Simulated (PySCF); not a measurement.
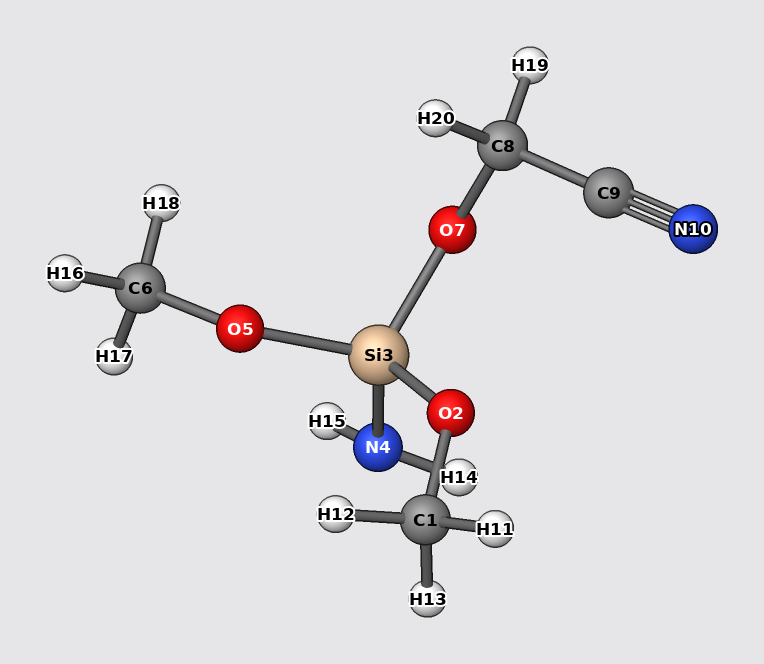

The questions are on isotropic NMR shieldings of the C atoms. The computed structure is the end point of a GFN2-xTB optimisation. No frequency run is at hand to confirm it as a minimum. Level of theory: GIAO PBE0/pcSseg-1 NMR shielding, non-relativistic, gas phase (PySCF 2.14.0).

Which C atom is the most shielded (lowest chemical shift)?

Answer. C8 (136.2 ppm).

Which C atom is the least shielded (highest chemical shift)?

Answer. C9 (65.0 ppm).

How wide is the range of C shifts?

Answer. 71.2 ppm.

Give the isotropic NMR shieldings of the C atoms atom by atom.

```tsv
atom	σ (ppm)
C1	133.7
C6	134.6
C8	136.2
C9	65.0
```

The geometry is semi-empirical. Around Si such bond lengths and angles can be off by a tenth of an ångström or more and by several degrees, and values that hang on the shape move with them.

Timing: the PBE0/pcSseg-1 NMR shielding run behind this (20 atoms in its input) took 47 s on one thread (processor not recorded).
